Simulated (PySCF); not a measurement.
**Excited-state calculation, with input and output: C₆H₄F₃N**

C₆H₄F₃N, SMILES N#CC(F)=C1CC(F)(F)C1, computed with TDA HF/pcSseg-0, vertical, gas phase, core orbitals frozen in the response (PySCF 2.14.0).

Some settings of this run were made unusual or wrong on purpose. The geometry comes from this level: GFN2-xTB.

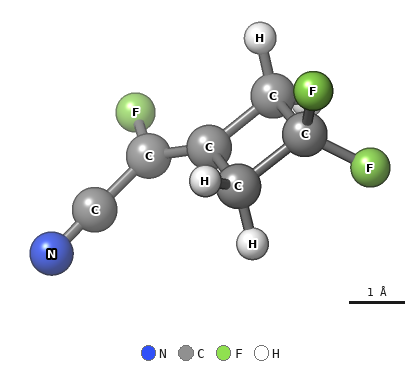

*The structure as given in the input (ball-and-stick view, seen at a tilt).*

## What the run reported

```tsv
quantity	value
outcome	converged
total energy	−580.761714 hartree
HOMO	−10.89 eV
LUMO	1.61 eV
dipole moment	2.19 D
mean polarisability	58.28 a.u.
lowest singlet excitation	6.64 eV
hardware	1 CPU thread, shared host
wall time	3.3 s
peak memory	0.53 GiB
```

Some settings of this run were drawn to be unusual or wrong. It converged; results that depend on the unusual settings are not reference values.

## Input
```
{"job": {"kind": "uv", "xc": "HF", "basis": "pcSseg-0", "nstates": 12, "ntriplets": 2, "tda": true, "scf": {"guess": "1e", "conv": 0.01, "max_cycle": 63}}, "charge": 0, "multiplicity": 1}
N      3.360010    -1.283120    -0.979108
C      2.629725    -0.677110    -0.338498
C      1.707883     0.063656     0.441597
F      2.234674     0.762870     1.468459
C      0.399530     0.089609     0.199730
C     -0.760365     0.779959     0.860413
C     -1.672633     0.125806    -0.189099
F     -2.337456     0.989481    -0.990514
F     -2.612324    -0.710514     0.309010
C     -0.463314    -0.566701    -0.839988
H     -0.741196     1.868286     0.815611
H     -0.966069     0.468272     1.883860
H     -0.503232    -1.654153    -0.796525
H     -0.275910    -0.256814    -1.867115
```

The first line tells a small driver script what to run in PySCF; the rest is the geometry in Å.

Run as:
```bash
OMP_NUM_THREADS=1 python <driver script> task.json out
```

## Output
```
final grid: 134544 points
cycle   1  E = -388.7634163339  dE =  1.045e+02  |g| = 1.075e+01  |ddm| = 4.336e+02
cycle   2  E = -383.5706803296  dE =  5.193e+00  |g| = 1.203e+01  |ddm| = 4.347e+02
cycle   3  E = -513.8449548275  dE = -1.303e+02  |g| = 9.753e+00  |ddm| = 5.130e+01
cycle   4  E = -548.2575444401  dE = -3.441e+01  |g| = 8.433e+00  |ddm| = 5.733e+01
cycle   5  E = -570.1326439838  dE = -2.188e+01  |g| = 5.581e+00  |ddm| = 4.531e+01
cycle   6  E = -572.5522114585  dE = -2.420e+00  |g| = 4.168e+00  |ddm| = 4.238e+00
cycle   7  E = -576.2455621173  dE = -3.693e+00  |g| = 3.335e+00  |ddm| = 9.778e+00
cycle   8  E = -580.5644718221  dE = -4.319e+00  |g| = 7.742e-01  |ddm| = 3.814e+00
cycle   9  E = -580.6984375391  dE = -1.340e-01  |g| = 4.856e-01  |ddm| = 1.218e+00
cycle  10  E = -580.7553903323  dE = -5.695e-02  |g| = 1.018e-01  |ddm| = 6.507e-01
cycle  11  E = -580.7617135065  dE = -6.323e-03  |g| = 3.762e-02  |ddm| = 2.377e-01
converged SCF energy = -580.7617135065

Static polarisability (au): isotropic 58.284, principal 37.698 51.564 85.591

Singlet excitations
state   eV       nm        f      main configurations
  1   6.6420    186.7   0.00103   H->L+1 0.68, H-3->L+1 0.19
  2   6.7772    182.9   0.52197   H->L 0.77
  3   7.4220    167.0   0.00008   H-2->L 0.36, H-1->L 0.33
  4   8.4597    146.6   0.40122   H-3->L 0.29, H->L 0.17, H-2->L+1 0.16
  5   9.1768    135.1   0.00209   H-3->L+1 0.48, H->L+1 0.15, H->L+8 0.11
  6   9.4402    131.3   0.00977   H-4->L 0.69, H-2->L 0.09
  7   9.7608    127.0   0.02256   H-5->L 0.64
  8   9.9819    124.2   0.02970   H-5->L+1 0.37, H-4->L+1 0.27, H-6->L+1 0.21
  9  10.0593    123.3   0.00005   H-1->L 0.40, H-2->L 0.29, H-4->L 0.10
 10  10.4754    118.4   0.00843   H-6->L 0.62
 11  11.0265    112.4   0.02781   H->L+2 0.67, H->L+6 0.13
 12  11.2524    110.2   0.00001   H->L+6 0.58, H->L+2 0.22

Triplet excitations (Tamm-Dancoff, eV): 3.0569 5.5371
```

Hardware: one thread of Arm Neoverse V2. The machine was shared with other jobs.
